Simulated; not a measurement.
# BiRu2: a trial structure relaxed, part 2 of 3

Aim: relax BiRu2 from this start, TbCd2 type (P6/mmm, No. 191), and see where it ends.

DFT PBE, scalar-relativistic, plane waves, PAW. The steps go on from the part before.

### 3 A loose first relaxation

input.yaml: that of step 2 with these lines changed.

```diff
@@ -22 +22,6 @@
   eigenvalues: true
+relax:
+  adjacent_minimum: "off"
+  f_tol: 0.04
+  max_steps: 70
+  cell: { stress_tol: 0.4 }
```

On the command line:

```sh
$ dft run input.yaml --threads 1 --pin off --max-ram 2560MiB --backend cpu --events-out ev --progress --plain --runs-dir out
```

What it wrote:

```text
Warning: RAYON_NUM_THREADS=1 ignored (pool sized by the plan → 1); use --threads N
Engine: dft, x86_64-unknown-linux-gnu
Pseudopotentials: kind: paw
Pseudopotential: Bi, paw, valence charge 15, recommended cutoff 420 eV (normal), Bi.paw
Pseudopotential: Ru, paw, valence charge 16, recommended cutoff 420 eV (normal), Ru.paw
Functional definition: PBE
  parameter kappa = 0.804
  parameter beta = 0.06672455060314922
  exchange = pbe_x(kappa = kappa, mu = beta*pi^2/3)
  correlation = pbe_c(beta = beta)
Crystal: 3 atoms, lattice volume = 52.484 Å³
Basis set: ecut = 420 eV, 1025 PW (Γ), exchange–correlation on 60×60×48 points (8 copies of the dense FFT grid, shifted against one another)
Bands: 29, of which v1, the nominal top of the filled ones, is band 24 counted from 1 (23 counted from 0)
Symmetry: 24 space group operations
Space group: P6/mmm (ITA 191), of the structure as read, at distance tolerance 3.7e-5 Å
k-points: 28 of 216
Non-local potential: Bi, projectors of the file, l = 0: 2, l = 1: 2, l = 2: 2, l = 3: 2
Non-local potential: Ru, projectors of the file, l = 0: 3, l = 1: 2, l = 2: 2, l = 3: 1
PAW form: soft (Blöchl's): semilocal exchange-correlation on the pseudo side does not see the compensation charge
PAW one-centre angular grid: Bi, 590 points (default); XC on 64 Gauss nodes
PAW one-centre angular grid: Ru, 590 points (default); XC on 64 Gauss nodes
Initial density: superposition of atomic densities (neutral atoms: chi_scale 0, normalization atom), corrected by the library's trained network
Initial wavefunctions: pseudopotential atomic-orbital guess
Functional: x = pbe(κ = 0.804, μ = 0.2195149727645171), c = pbe(β = 0.06672455060314922)
SCF iter   1: F=—  HF=-24151.670351 eV  |F-HF|=—  |Δ(HF+E_count)|=         —  Δρ=1.20e-2  dr2=4.98e-2  ethr=1.77e-3  ⟨swp⟩=4.9  Hψ=2919  notcnv=0
preconditioner: auto → Kerker (q_TF=auto, 2.679 Å⁻¹)  [metal: Δε(μ)=0.033 eV  Ē_g=12.782 eV  σ=0.100 eV  W_gap=0.18  n_scr=20 (ndim 8)  ℏωp=28.5 eV  f_vac=0.000  D(μ)=4.61/eV (n_scr^D=56)]
SCF iter   2: F=—  HF=-24151.661441 eV  |F-HF|=—  |Δ(HF+E_count)|=   8.91e-3  Δρ=4.95e-3  dr2=1.16e-2  ethr=1.06e-4  ⟨swp⟩=1.1  Hψ=1040  notcnv=0
SCF iter   3: F=—  HF=-24151.659080 eV  |F-HF|=—  |Δ(HF+E_count)|=   2.36e-3  Δρ=1.12e-3  dr2=4.75e-4  ethr=2.46e-5  ⟨swp⟩=2.5  Hψ=1334  notcnv=0
SCF iter   4: F=—  HF=-24151.659051 eV  |F-HF|=—  |Δ(HF+E_count)|=   2.89e-5  Δρ=1.70e-4  dr2=2.31e-5  ethr=1.01e-6  ⟨swp⟩=2.3  Hψ=1225  notcnv=0
SCF iter   5: F=—  HF=-24151.659067 eV  |F-HF|=—  |Δ(HF+E_count)|=   1.60e-5  Δρ=4.77e-5  dr2=1.47e-6  ethr=4.91e-8  ⟨swp⟩=2.1  Hψ=1248  notcnv=0
SCF iter   6: F=-24151.659067 eV  HF=-24151.659067 eV  |F-HF|=2.92e-8  |Δ(HF+E_count)|=   1.14e-7  Δρ=1.54e-5  dr2=9.91e-8  ethr=2.13e-10  ⟨swp⟩=5.8  Hψ=3811  notcnv=0
SCF 1 converged in 6 iterations: F = -24151.659067 eV  dr2 = 9.91e-8
relax step   1: F+E_penalty+E_count = -24151.65906659 eV  Δ(F+E_penalty+E_count) = +0.000e0 eV  max|allowed force component| = 2.313e-17 eV/Å  Δτ_max = 0.0000 Å  P = +6.872 GPa  Ω = 52.484 Å³  (6 SCF iters, dr2 threshold 1.00e-7 eV, accepted)
Crystal: 3 atoms, lattice volume = 56.433 Å³
Basis set: ecut = 420 eV, 1109 PW (Γ), exchange–correlation on 60×60×48 points (8 copies of the dense FFT grid, shifted against one another)
Initial density: handed on by an earlier stage of this run
Initial wavefunctions: those handed on with the density
iter 1 solved again at ethr=1.40e-5 eV; its pass at ethr=3.10e-3 eV (dr2=6.60e-3 eV) is discarded
SCF iter   1: F=—  HF=-24151.728085 eV  |F-HF|=—  |Δ(HF+E_count)|=         —  Δρ=4.54e-3  dr2=6.63e-3  ethr=1.40e-5  ⟨swp⟩=1.1  Hψ=4545  notcnv=0
preconditioner: auto → Kerker (q_TF=auto, 2.646 Å⁻¹)  [metal: Δε(μ)=0.013 eV  Ē_g=12.341 eV  σ=0.100 eV  W_gap=0.07  n_scr=20 (ndim 8)  ℏωp=27.5 eV  f_vac=0.000  D(μ)=5.44/eV (n_scr^D=58)]
SCF iter   2: F=—  HF=-24151.727136 eV  |F-HF|=—  |Δ(HF+E_count)|=   9.48e-4  Δρ=2.54e-3  dr2=2.28e-3  ethr=1.40e-5  ⟨swp⟩=1.0  Hψ=812  notcnv=0
SCF iter   3: F=—  HF=-24151.726677 eV  |F-HF|=—  |Δ(HF+E_count)|=   4.59e-4  Δρ=3.82e-4  dr2=1.34e-4  ethr=4.86e-6  ⟨swp⟩=2.6  Hψ=1224  notcnv=0
SCF iter   4: F=—  HF=-24151.726664 eV  |F-HF|=—  |Δ(HF+E_count)|=   1.27e-5  Δρ=1.13e-4  dr2=9.13e-6  ethr=2.85e-7  ⟨swp⟩=2.1  Hψ=1074  notcnv=0
iter 5 did not close the SCF: its close was put off for the readings that it lacked (scf_convergence_deferred on its scf_iter line)
SCF iter   5: F=-24151.726662 eV  HF=-24151.726663 eV  |F-HF|=6.15e-8  |Δ(HF+E_count)|=   1.41e-6  Δρ=2.36e-5  dr2=2.79e-7  ethr=1.94e-8  ⟨swp⟩=2.0  Hψ=1058  notcnv=0
SCF iter   6: F=-24151.726663 eV  HF=-24151.726663 eV  |F-HF|=7.56e-9  |Δ(HF+E_count)|=   3.43e-8  Δρ=5.99e-6  dr2=2.24e-8  ethr=5.93e-10  ⟨swp⟩=3.1  Hψ=3208  notcnv=0
the search or the solves at the SCF's close seem to have found levels that the self-consistency loop had missed (the run counts 1). By its estimate they hold under 1e-12 electrons; where the run keeps them, the occupations were computed again with them
SCF 2 converged in 6 iterations: F = -24151.726663 eV  dr2 = 2.24e-8
relax step   2: F+E_penalty+E_count = -24151.72666257 eV  Δ(F+E_penalty+E_count) = -6.760e-2 eV  max|allowed force component| = 6.939e-18 eV/Å  Δτ_max = 0.0000 Å  P = -3.370 GPa  Ω = 56.433 Å³  energy of the carried Pulay correction = -1.423e-3 eV  (6 SCF iters, dr2 threshold 3.00e-7 eV, accepted)
Crystal: 3 atoms, lattice volume = 55.500 Å³
Basis set: ecut = 420 eV, 1097 PW (Γ), exchange–correlation on 60×60×48 points (8 copies of the dense FFT grid, shifted against one another)
iter 1 solved again at ethr=2.95e-6 eV; its pass at ethr=3.10e-3 eV (dr2=1.38e-3 eV) is discarded
SCF iter   1: F=—  HF=-24151.749578 eV  |F-HF|=—  |Δ(HF+E_count)|=         —  Δρ=2.62e-3  dr2=1.38e-3  ethr=2.95e-6  ⟨swp⟩=2.1  Hψ=4408  notcnv=0
preconditioner: auto → Kerker (q_TF=auto, 2.654 Å⁻¹)  [metal: Δε(μ)=0.007 eV  Ē_g=12.430 eV  σ=0.100 eV  W_gap=0.04  n_scr=20 (ndim 8)  ℏωp=27.8 eV  f_vac=0.000  D(μ)=5.63/eV (n_scr^D=70)]
SCF iter   2: F=—  HF=-24151.749422 eV  |F-HF|=—  |Δ(HF+E_count)|=   1.57e-4  Δρ=1.39e-3  dr2=4.37e-4  ethr=2.94e-6  ⟨swp⟩=1.0  Hψ=812  notcnv=0
SCF iter   3: F=—  HF=-24151.749365 eV  |F-HF|=—  |Δ(HF+E_count)|=   5.64e-5  Δρ=1.61e-4  dr2=1.66e-5  ethr=9.30e-7  ⟨swp⟩=1.2  Hψ=858  notcnv=0
SCF iter   4: F=—  HF=-24151.749394 eV  |F-HF|=—  |Δ(HF+E_count)|=   2.86e-5  Δρ=4.26e-5  dr2=1.43e-6  ethr=3.54e-8  ⟨swp⟩=2.0  Hψ=1004  notcnv=0
iter 5 did not close the SCF: its close was put off for the readings that it lacked (scf_convergence_deferred on its scf_iter line)
SCF iter   5: F=-24151.749393 eV  HF=-24151.749393 eV  |F-HF|=1.90e-8  |Δ(HF+E_count)|=   3.37e-7  Δρ=9.39e-6  dr2=5.48e-8  ethr=3.05e-9  ⟨swp⟩=2.0  Hψ=1061  notcnv=0
SCF iter   6: F=-24151.749393 eV  HF=-24151.749393 eV  |F-HF|=7.57e-10  |Δ(HF+E_count)|=   6.54e-9  Δρ=1.81e-6  dr2=2.01e-9  ethr=1.17e-10  ⟨swp⟩=2.2  Hψ=2696  notcnv=0
SCF 3 converged in 6 iterations: F = -24151.749393 eV  dr2 = 2.01e-9
relax step   3: F+E_penalty+E_count = -24151.74939347 eV  Δ(F+E_penalty+E_count) = -2.273e-2 eV  max|allowed force component| = 2.737e-17 eV/Å  Δτ_max = 0.0000 Å  P = -0.450 GPa  Ω = 55.500 Å³  energy of the carried Pulay correction = -1.032e-3 eV  (6 SCF iters, dr2 threshold 3.00e-7 eV, accepted)
Crystal: 3 atoms, lattice volume = 55.430 Å³
Basis set: ecut = 420 eV, 1121 PW (Γ), exchange–correlation on 60×60×48 points (8 copies of the dense FFT grid, shifted against one another)
iter 1 solved again at ethr=1.30e-6 eV; its pass at ethr=3.10e-3 eV (dr2=6.13e-4 eV) is discarded
SCF iter   1: F=—  HF=-24151.752175 eV  |F-HF|=—  |Δ(HF+E_count)|=         —  Δρ=1.83e-3  dr2=5.48e-4  ethr=1.30e-6  ⟨swp⟩=2.0  Hψ=4368  notcnv=0
preconditioner: auto → Kerker (q_TF=auto, 2.654 Å⁻¹)  [metal: Δε(μ)=0.008 eV  Ē_g=12.447 eV  σ=0.100 eV  W_gap=0.04  n_scr=20 (ndim 8)  ℏωp=27.8 eV  f_vac=0.000  D(μ)=5.86/eV (n_scr^D=82)]
SCF iter   2: F=—  HF=-24151.752115 eV  |F-HF|=—  |Δ(HF+E_count)|=   6.01e-5  Δρ=9.70e-4  dr2=1.94e-4  ethr=1.17e-6  ⟨swp⟩=1.0  Hψ=812  notcnv=0
SCF iter   3: F=—  HF=-24151.752096 eV  |F-HF|=—  |Δ(HF+E_count)|=   1.89e-5  Δρ=1.09e-4  dr2=8.65e-6  ethr=4.13e-7  ⟨swp⟩=1.1  Hψ=815  notcnv=0
SCF iter   4: F=—  HF=-24151.752094 eV  |F-HF|=—  |Δ(HF+E_count)|=   1.66e-6  Δρ=2.58e-5  dr2=4.86e-7  ethr=1.84e-8  ⟨swp⟩=2.1  Hψ=1112  notcnv=0
iter 5 did not close the SCF: its close was put off for the readings that it lacked (scf_convergence_deferred on its scf_iter line)
SCF iter   5: F=-24151.752094 eV  HF=-24151.752094 eV  |F-HF|=7.58e-9  |Δ(HF+E_count)|=   8.65e-8  Δρ=6.17e-6  dr2=1.85e-8  ethr=1.03e-9  ⟨swp⟩=2.0  Hψ=1285  notcnv=0
SCF iter   6: F=-24151.752094 eV  HF=-24151.752094 eV  |F-HF|=2.44e-10  |Δ(HF+E_count)|=  6.69e-10  Δρ=1.39e-6  dr2=1.03e-9  ethr=3.93e-11  ⟨swp⟩=1.9  Hψ=2465  notcnv=0
SCF 4 converged in 6 iterations: F = -24151.752094 eV  dr2 = 1.03e-9
relax step   4: F+E_penalty+E_count = -24151.75209397 eV  Δ(F+E_penalty+E_count) = -2.700e-3 eV  max|allowed force component| = 2.390e-17 eV/Å  Δτ_max = 0.0000 Å  P = +0.277 GPa  Ω = 55.430 Å³  energy of the carried Pulay correction = -9.703e-4 eV  (6 SCF iters, dr2 threshold 3.00e-7 eV, accepted)
Initial wavefunctions: pseudopotential atomic-orbital guess (no wavefunctions were taken with the density)
iter 1 solved again at ethr=5.14e-8 eV; its pass at ethr=3.10e-3 eV (dr2=2.42e-5 eV) is discarded
SCF iter   1: F=—  HF=-24151.752783 eV  |F-HF|=—  |Δ(HF+E_count)|=         —  Δρ=5.61e-4  dr2=4.68e-6  ethr=5.14e-8  ⟨swp⟩=4.0  Hψ=5431  notcnv=0
preconditioner: auto → Kerker (q_TF=auto, 2.654 Å⁻¹)  [metal: Δε(μ)=0.006 eV  Ē_g=12.451 eV  σ=0.100 eV  W_gap=0.03  n_scr=20 (ndim 8)  ℏωp=27.8 eV  f_vac=0.000  D(μ)=5.89/eV (n_scr^D=82)]
SCF iter   2: F=—  HF=-24151.753233 eV  |F-HF|=—  |Δ(HF+E_count)|=   4.51e-4  Δρ=2.86e-4  dr2=1.22e-6  ethr=9.96e-9  ⟨swp⟩=1.0  Hψ=812  notcnv=0
SCF iter   3: F=—  HF=-24151.753367 eV  |F-HF|=—  |Δ(HF+E_count)|=   1.34e-4  Δρ=5.02e-6  dr2=2.70e-9  ethr=2.60e-9  ⟨swp⟩=2.0  Hψ=1025  notcnv=0
iter 4 did not close the SCF: its close was put off for the readings that it lacked (scf_convergence_deferred on its scf_iter line)
SCF iter   4: F=-24151.753367 eV  HF=-24151.753367 eV  |F-HF|=9.57e-10  |Δ(HF+E_count)|=   1.13e-8  Δρ=1.21e-6  dr2=1.51e-10  ethr=5.75e-12  ⟨swp⟩=2.1  Hψ=1474  notcnv=0
iter 5 did not close the SCF: its close was put off for the readings that it lacked (scf_convergence_deferred on its scf_iter line)
SCF iter   5: F=-24151.753367 eV  HF=-24151.753367 eV  |F-HF|=3.64e-12  |Δ(HF+E_count)|=  9.68e-10  Δρ=2.07e-7  dr2=1.32e-11  ethr=1.00e-12  ⟨swp⟩=1.6  Hψ=872  notcnv=0
SCF iter   6: F=-24151.753367 eV  HF=-24151.753367 eV  |F-HF|=7.28e-12  |Δ(HF+E_count)|=  3.64e-12  Δρ=3.87e-8  dr2=7.00e-13  ethr=1.00e-12  ⟨swp⟩=2.2  Hψ=2271  notcnv=0
SCF 5 converged in 6 iterations: F = -24151.753367 eV  dr2 = 7.00e-13
relax step   5: F+E_penalty+E_count = -24151.75336703 eV  Δ(F+E_penalty+E_count) = -1.273e-3 eV  max|allowed force component| = 1.773e-17 eV/Å  Δτ_max = 0.0000 Å  P = +0.302 GPa  Ω = 55.430 Å³  stress off target by 4.63e-1 GPa  SCF on the basis re-selected at this cell (its energy is not comparable with the rows above)  (6 SCF iters)
basis re-selected at this cell: Δ(F+E_penalty+E_count) = -1.273e-3 eV, ΔP = +0.024 GPa vs the last step (what re-selecting the basis moved, of the pressure what is left beyond the Pulay correction that the steps carried, after the strain that the cell walked since its last selection, with what the two solves' SCF thresholds leave and, on support functions, any second-order correction that the steps lacked; it is no measure of the basis error at this ecutwfc). This SCF's stress stands 4.63e-1 GPa from its target on what of the cell is left free (relax.cell.stress_tol is 4.00e-1 GPa) and its largest allowed force component is 1.77e-17 eV/Å (relax.f_tol is 4.00e-2 eV/Å): not within both, so this SCF does not close the relaxation
Crystal: 3 atoms, lattice volume = 55.613 Å³
iter 1 solved again at ethr=2.33e-7 eV; its pass at ethr=3.10e-3 eV (dr2=1.10e-4 eV) is discarded
SCF iter   1: F=—  HF=-24151.753632 eV  |F-HF|=—  |Δ(HF+E_count)|=         —  Δρ=5.82e-4  dr2=6.06e-5  ethr=2.33e-7  ⟨swp⟩=3.0  Hψ=4121  notcnv=0
preconditioner: auto → Kerker (q_TF=auto, 2.653 Å⁻¹)  [metal: Δε(μ)=0.006 eV  Ē_g=12.438 eV  σ=0.100 eV  W_gap=0.04  n_scr=20 (ndim 8)  ℏωp=27.7 eV  f_vac=0.000  D(μ)=6.00/eV (n_scr^D=82)]
SCF iter   2: F=—  HF=-24151.753647 eV  |F-HF|=—  |Δ(HF+E_count)|=   1.44e-5  Δρ=3.14e-4  dr2=2.24e-5  ethr=1.29e-7  ⟨swp⟩=1.0  Hψ=812  notcnv=0
SCF iter   3: F=—  HF=-24151.753642 eV  |F-HF|=—  |Δ(HF+E_count)|=   4.20e-6  Δρ=3.82e-5  dr2=1.12e-6  ethr=4.76e-8  ⟨swp⟩=1.8  Hψ=948  notcnv=0
iter 4 did not close the SCF: its close was put off for the readings that it lacked (scf_convergence_deferred on its scf_iter line)
SCF iter   4: F=-24151.753642 eV  HF=-24151.753642 eV  |F-HF|=2.18e-8  |Δ(HF+E_count)|=   2.58e-7  Δρ=7.98e-6  dr2=4.93e-8  ethr=2.39e-9  ⟨swp⟩=2.0  Hψ=1019  notcnv=0
iter 5 did not close the SCF: its close was put off for the readings that it lacked (scf_convergence_deferred on its scf_iter line)
SCF iter   5: F=-24151.753642 eV  HF=-24151.753642 eV  |F-HF|=9.09e-11  |Δ(HF+E_count)|=   8.00e-9  Δρ=1.92e-6  dr2=1.47e-9  ethr=1.05e-10  ⟨swp⟩=2.0  Hψ=1089  notcnv=0
SCF iter   6: F=-24151.753642 eV  HF=-24151.753642 eV  |F-HF|=7.28e-11  |Δ(HF+E_count)|=  2.91e-10  Δρ=4.73e-7  dr2=1.43e-10  ethr=3.12e-12  ⟨swp⟩=1.1  Hψ=2360  notcnv=0
SCF 6 converged in 6 iterations: F = -24151.753642 eV  dr2 = 1.43e-10
relax step   6: F+E_penalty+E_count = -24151.75364217 eV  Δ(F+E_penalty+E_count) = -2.751e-4 eV  max|allowed force component| = 2.583e-17 eV/Å  Δτ_max = 0.0000 Å  P = +0.006 GPa  Ω = 55.613 Å³  energy of the carried Pulay correction = -5.442e-5 eV  (6 SCF iters, dr2 threshold 3.00e-7 eV, accepted)
iter 1 solved again at ethr=4.66e-8 eV; its pass at ethr=3.10e-3 eV (dr2=2.19e-5 eV) is discarded
SCF iter   1: F=—  HF=-24151.753650 eV  |F-HF|=—  |Δ(HF+E_count)|=         —  Δρ=3.22e-5  dr2=1.81e-8  ethr=4.66e-8  ⟨swp⟩=4.1  Hψ=5445  notcnv=0
preconditioner: auto → Kerker (q_TF=auto, 2.653 Å⁻¹)  [metal: Δε(μ)=0.006 eV  Ē_g=12.437 eV  σ=0.100 eV  W_gap=0.03  n_scr=20 (ndim 8)  ℏωp=27.7 eV  f_vac=0.000  D(μ)=6.00/eV (n_scr^D=82)]
SCF iter   2: F=—  HF=-24151.753695 eV  |F-HF|=—  |Δ(HF+E_count)|=   4.57e-5  Δρ=1.64e-5  dr2=4.37e-9  ethr=3.85e-11  ⟨swp⟩=3.0  Hψ=1643  notcnv=0
iter 3 did not close the SCF: its close was put off for the readings that it lacked (scf_convergence_deferred on its scf_iter line)
SCF iter   3: F=-24151.753696 eV  HF=-24151.753696 eV  |F-HF|=1.07e-9  |Δ(HF+E_count)|=   4.61e-7  Δρ=8.80e-7  dr2=4.43e-11  ethr=9.31e-12  ⟨swp⟩=1.7  Hψ=1185  notcnv=0
iter 4 did not close the SCF: its close was put off for the readings that it lacked (scf_convergence_deferred on its scf_iter line)
SCF iter   4: F=-24151.753696 eV  HF=-24151.753696 eV  |F-HF|=0.00e0  |Δ(HF+E_count)|=   1.15e-9  Δρ=1.09e-7  dr2=3.52e-12  ethr=1.00e-12  ⟨swp⟩=1.0  Hψ=812  notcnv=0
iter 5 did not close the SCF: its close was put off for the readings that it lacked (scf_convergence_deferred on its scf_iter line)
SCF iter   5: F=-24151.753696 eV  HF=-24151.753696 eV  |F-HF|=7.28e-12  |Δ(HF+E_count)|=    0.00e0  Δρ=2.07e-8  dr2=3.18e-13  ethr=1.00e-12  ⟨swp⟩=1.0  Hψ=812  notcnv=0
iter 6 did not close the SCF: its close was put off for the readings that it lacked (scf_convergence_deferred on its scf_iter line)
SCF iter   6: F=-24151.753696 eV  HF=-24151.753696 eV  |F-HF|=0.00e0  |Δ(HF+E_count)|=    0.00e0  Δρ=6.57e-9  dr2=2.22e-14  ethr=1.00e-12  ⟨swp⟩=1.0  Hψ=812  notcnv=0
SCF iter   7: F=-24151.753696 eV  HF=-24151.753696 eV  |F-HF|=3.64e-12  |Δ(HF+E_count)|=    0.00e0  Δρ=1.46e-9  dr2=1.01e-15  ethr=1.00e-12  ⟨swp⟩=1.5  Hψ=1759  notcnv=0
SCF 7 converged in 7 iterations: F = -24151.753696 eV  dr2 = 1.01e-15
relax step   7: F+E_penalty+E_count = -24151.75369587 eV  Δ(F+E_penalty+E_count) = -5.370e-5 eV  max|allowed force component| = 1.927e-17 eV/Å  Δτ_max = 0.0000 Å  P = +0.004 GPa  Ω = 55.613 Å³  stress off target by 3.62e-2 GPa  SCF on the basis re-selected at this cell (its energy is not comparable with the rows above)  (7 SCF iters)
basis re-selected at this cell: Δ(F+E_penalty+E_count) = -5.370e-5 eV, ΔP = -0.001 GPa vs the last step (what re-selecting the basis moved, of the pressure what is left beyond the Pulay correction that the steps carried, after the strain that the cell walked since its last selection, with what the two solves' SCF thresholds leave and, on support functions, any second-order correction that the steps lacked; it is no measure of the basis error at this ecutwfc). This SCF's stress stands 3.62e-2 GPa from its target on what of the cell is left free (relax.cell.stress_tol is 4.00e-1 GPa) and its largest allowed force component is 1.93e-17 eV/Å (relax.f_tol is 4.00e-2 eV/Å): within both
SCF converged after 7 iterations
Free energy (F): -24151.753696 eV
Harris-Foulkes:  -24151.753696 eV  (|F-HF|=3.64e-12)
Internal energy: -24151.723703 eV  (E = F + TS)
E sigma→0 (E₀):  -24151.738700 eV
Entropy (-TS):   -0.029993 eV (-9.998 meV/atom)
Fermi energy:    18.067948 eV
--- Per-component energies (eV) ---
  E_band       = -249.763465
  E_kinetic    = 1334.771450
  E_local      = -4305.857863  (includes V_loc(G=0)·N_el)
  E_nonlocal   = 1253.649900
  E_hartree    = 1411.719217
  E_xc         = -530.628847
  E_vxc        = -620.481110  (∫ρ·V_xc dr)
  E_paw        = -17588.821143  (= ΣΔE_a)
  E_vpaw       = -735.283512  (= ΣTr[D̂ρ^β])
  E_aug_tail   = -0.000765  (compensation charges beyond the density's cutoff)
  E_ewald      = -5726.555654
  E_smearing   = -0.029993  (= −TS)
  E_closure    = 0.000000  (closes the sum)
  Σ components = -24151.753696   (vs F -24151.753696, Δ=0.00e0)
--- Forces (eV/Å), atoms counted from 1 ---
  atom   1  Bi     0.00000000     0.00000000     0.00000000
  atom   2  Ru    -0.00000000     0.00000000     0.00000000
  atom   3  Ru     0.00000000    -0.00000000    -0.00000000
  max |Σ_I F_I| component: 6.94e-18 eV/Å
--- Stress (GPa, compression-positive) ---
       -0.011603      -0.000000      -0.000000
       -0.000000      -0.011603      -0.000000
       -0.000000      -0.000000       0.036209
  P = ⅓ Tr σ = 0.0043 GPa (0.043 kbar)
--- Band table (eV; the first three rows and the last of 28) ---
  k-point 0: bands = ["-54.4463", "-54.2744", "-24.7733", "-24.7733", "-24.3085", "-24.1567", "-24.1559", "-24.1559", "-4.8589", "-4.6767", "-4.6767", "-4.6713", "-4.6713", "5.2579", "13.9458", "13.9458", "14.4641", "15.9393", "15.9393", "16.0511", "16.0511", "16.5930", "18.0792", "18.0792", "18.2537", "20.5484", "21.4659", "21.4659", "22.9760"]
  k-point 1: bands = ["-54.4454", "-54.2736", "-24.7715", "-24.7715", "-24.3249", "-24.1699", "-24.1550", "-24.1550", "-4.7952", "-4.6985", "-4.6985", "-4.6718", "-4.6718", "5.6367", "14.2066", "14.2066", "14.2702", "15.6012", "15.6012", "16.1139", "16.1139", "17.0753", "17.5896", "17.6865", "17.6865", "20.0498", "21.6615", "21.6615", "23.6570"]
  k-point 2: bands = ["-54.4437", "-54.2721", "-24.7681", "-24.7681", "-24.3574", "-24.1962", "-24.1531", "-24.1531", "-4.7417", "-4.7417", "-4.6729", "-4.6729", "-4.6673", "6.6801", "12.6174", "14.9045", "14.9045", "15.0979", "15.0979", "16.1554", "16.1554", "16.8245", "16.8245", "17.4816", "18.2675", "20.3428", "21.9572", "21.9572", "25.1714"]
  k-point 27: bands = ["-54.3576", "-54.3576", "-24.8440", "-24.4615", "-24.4615", "-24.2914", "-24.2914", "-24.0701", "-4.7646", "-4.7646", "-4.6567", "-4.6567", "-4.5949", "7.6837", "12.1321", "13.7571", "13.7571", "15.1491", "15.1491", "16.1585", "16.2950", "17.9925", "17.9925", "18.1683", "19.7968", "19.8129", "19.8129", "20.2550", "20.2550"]
--- Relaxed structure (5 steps of the walk, 5 accepted, 2 SCFs on fresh bases) ---
  F+E_penalty+E_count = -24151.75369587 eV   max|allowed force component| = 1.927e-17 eV/Å   (the final SCF, on the basis selected at the relaxed cell)
  cell:  # Å, volume = 55.6134 Å³
    - [4.3972098363364935, 2.873977184008238e-11, 0.0]
    - [-2.198604918193136, 3.808095424023848, 0.0]
    - [0.0, 0.0, 3.3211973260630585]
  atoms:
    - { symbol: Bi, position: [-4.144521436536082e-35, -1.7482896463391184e-35, 0.0] }
    - { symbol: Ru, position: [0.33333333333333326, 0.6666666666666665, 0.5] }
    - { symbol: Ru, position: [0.6666666666666666, 0.33333333333333326, 0.5] }
```

It took 16 s on 1 thread of Intel Xeon 6975P-C (Granite Rapids), shared host; peak memory 0.39 GiB.

Step by step:

| step | energy from step 1 (eV/cell) | largest force component (eV/Å) | pressure (GPa) | volume (Å³) |
| --- | --- | --- | --- | --- |
| 1 | 0.0000 | 0.0000 | 6.87 | 52.48 |
| 2 | -0.0676 | 0.0000 | -3.37 | 56.43 |
| 3 | -0.0903 | 0.0000 | -0.45 | 55.50 |
| 4 | -0.0930 | 0.0000 | 0.28 | 55.43 |
| 5 | -0.0943 | 0.0000 | 0.30 | 55.43 |
| 6 | -0.0946 | 0.0000 | 0.01 | 55.61 |
| 7 | -0.0946 | 0.0000 | 0.00 | 55.61 |

Step 1 is the start. Steps 5, 7 each repeat the geometry before them on a plane-wave basis chosen anew, so the energy can jump there without any move.

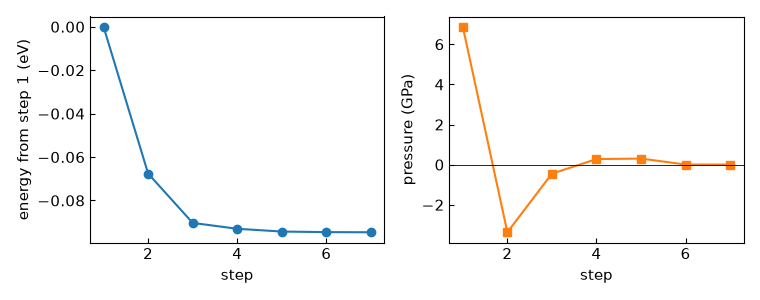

Energy and pressure along the relaxation.

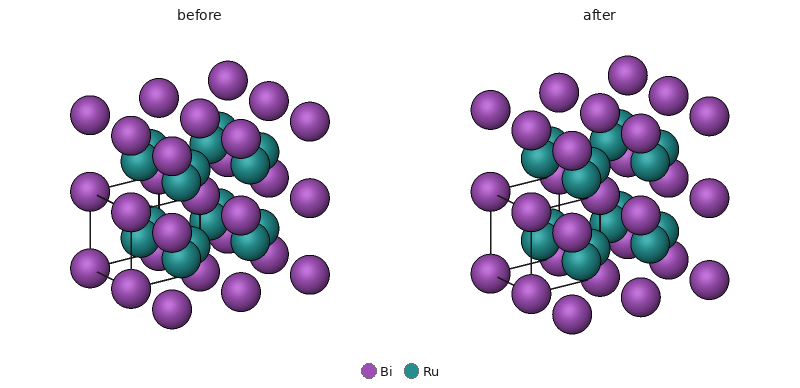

Before and after, at one scale.

|  | before | after | change |
| --- | --- | --- | --- |
| a (Å) | 4.417 | 4.397 | -0.4 % |
| b (Å) | 4.417 | 4.397 | -0.4 % |
| c (Å) | 3.107 | 3.321 | +6.9 % |
| volume (Å³/atom) | 17.49 | 18.54 | +6.0 % |
| shortest distance (Å) | 2.550 | 2.539 | -0.4 % |
| space group (0.01 Å) | P6/mmm | P6/mmm | same |

Forces and stress were held to the start's 24 operations: a distortion of lower symmetry was not tested.

[end of part 2 of 3]
